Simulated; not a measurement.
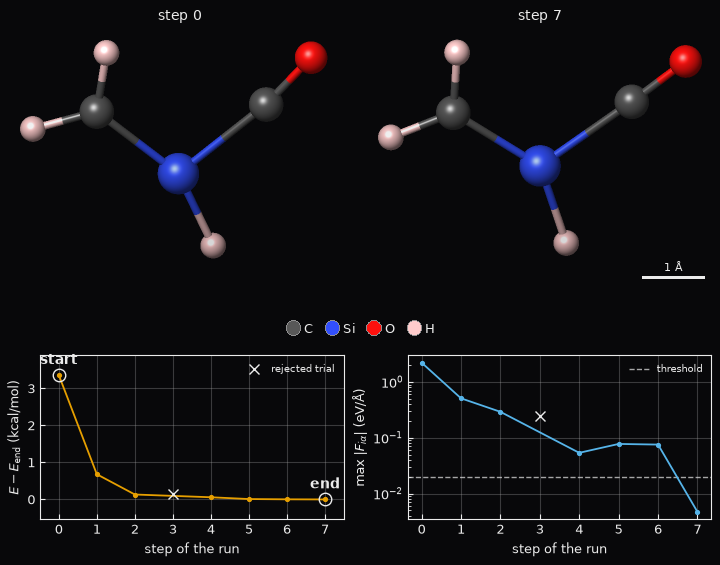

First and last geometry of a relaxation of C$_{2}$H$_{3}$OSi (charge +1), with the history of the run. Style: ball-and-stick. Shown at a tilt.

The run was meant to prepare an end point of a later path (hydrogen shift) calculation, from a guessed geometry; whether the relaxed structure still is that end point isn't judged here.

Computed with RKS PBE-D4/def2-SVP.

Input file:
```yaml
crystal:
  periodic: [false, false, false]
  atoms:
    - { symbol: C, position_ang: [-0.65258, 1.00652, -0.3664] }
    - { symbol: Si, position_ang: [0.65361, 0.26718, 0.55528] }
    - { symbol: C, position_ang: [0.34493, -1.53002, 0.04798] }
    - { symbol: O, position_ang: [0.04338, -2.53518, -0.34089] }
    - { symbol: H, position_ang: [-0.84318, 2.07191, -0.36128] }
    - { symbol: H, position_ang: [-1.33082, 0.43091, -0.9867] }
    - { symbol: H, position_ang: [1.78465, 0.28868, 1.45201] }
total_charge: 1
basis:
  gaussian: { orbitals: def2-SVP }
hamiltonian:
  xc: pbe
  dispersion: d4
relax:
  f_tol: 0.02
  max_steps: 50
output:
  orbitals: {}
```

Launched with:
```bash
dft run input.yaml --threads 1 --pin off --max-ram 2048MiB --backend cpu --events-out ev --progress --plain --runs-dir out
```

### Read the history and describe the run.

It converged. The atom that moves furthest after the best rigid fit is O4 (0.25 Å). By element the largest moves are O 0.25 Å, H 0.16 Å, Si 0.14 Å, C 0.10 Å. Near-neighbour distances that change, for instance: Si2–H7 1.444 → 1.482 Å, C1–Si2 1.761 → 1.728 Å, C1–H5 1.082 → 1.105 Å, C1–H6 1.084 → 1.104 Å. Bond angles that change, for instance: C1–Si2–H7 154.1° → 141.9°, C1–Si2–C3 97.9° → 107.2°, Si2–C3–O4 171.8° → 178.0°. After 6 accepted moves (7 points after the start) the energy has fallen by 3.36 kcal/mol. Largest force component: 2.2 eV/Å at the start, 0.0047 eV/Å at the end. The line search rejected the trial step at point 3 of the run, counted from 0. The run took roughly 27 core-seconds on a shared host.
